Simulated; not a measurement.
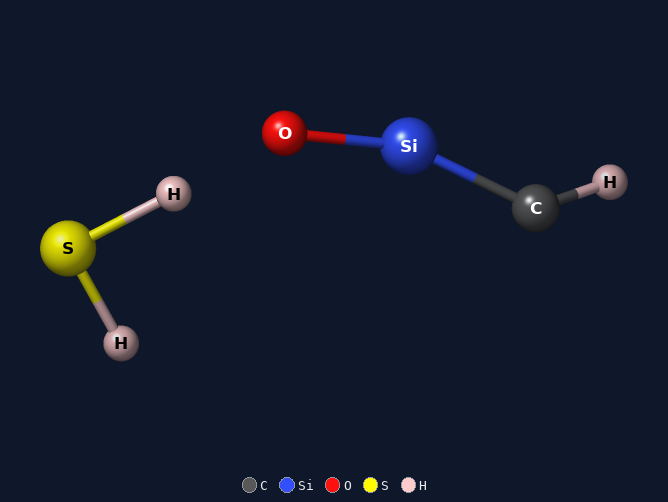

State: charge −1, singlet. The computed structure is the end point of a PBE0-D4/def2-TZVPD optimisation. No frequency run is at hand to confirm it as a minimum. Properties computed with RKS r2SCAN-D4/def2-TZVPPD.

Estimate the dispersion correction.

−3.7 kJ/mol.

Timing: the r2SCAN-D4/def2-TZVPPD run behind this (7 atoms in its input) needed 6 s of wall time on 2 threads of Arm Neoverse V1. The host was shared with other jobs. The program was a development build.
